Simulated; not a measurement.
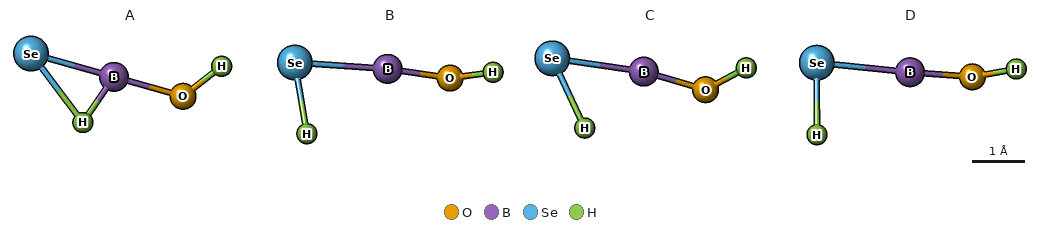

4 geometries from one relaxation of BH₂SeO (charge +1), in shuffled order. The picture is a ball-and-stick view, seen face on.

All numbers below come from an electronic-structure code, RKS PBE-D4/def2-SVP. Settings: force threshold 0.03 eV/Å; at most 250 steps.

Question: Put them in the order of the run, from the start to the converged end.

Answer: A, C, B, D. They are steps 0, 3, 5, 10, at +48.6 kcal/mol, +8.12 kcal/mol, +0.62 kcal/mol relative to the last. After 9 accepted moves (10 points after the start) the energy has fallen by 48.6 kcal/mol. Largest force component: 9.7 eV/Å at the start, 0.029 eV/Å at the end. The line search rejected the trial step at point 7 of the run, counted from 0. An H atom moves most after the best rigid fit: 0.98 Å. Largest moves by element: H 0.98 Å, O 0.47 Å, B 0.34 Å, Se 0.22 Å. Some distances before and after: B–H 1.150 → 2.340 Å, H–Se 1.691 → 1.497 Å, B–Se 1.701 → 1.857 Å, B–O 1.418 → 1.265 Å. Bonds break: B–H (1.15 → 2.34 Å). Bond angles that change, for instance: B–Se–H 39.6° → 87.8°, B–O–H 122.7° → 135.0°, O–B–Se 180.0° → 174.3°.

The run behind this (5 atoms in its input) took 17 s (wall time) on 2 threads of Arm Neoverse N1. The command was `dft run in.yaml --threads 2 --pin off --events-out ev --progress --plain --max-ram 4352MiB`. The host was shared with other jobs. The program was a development build.
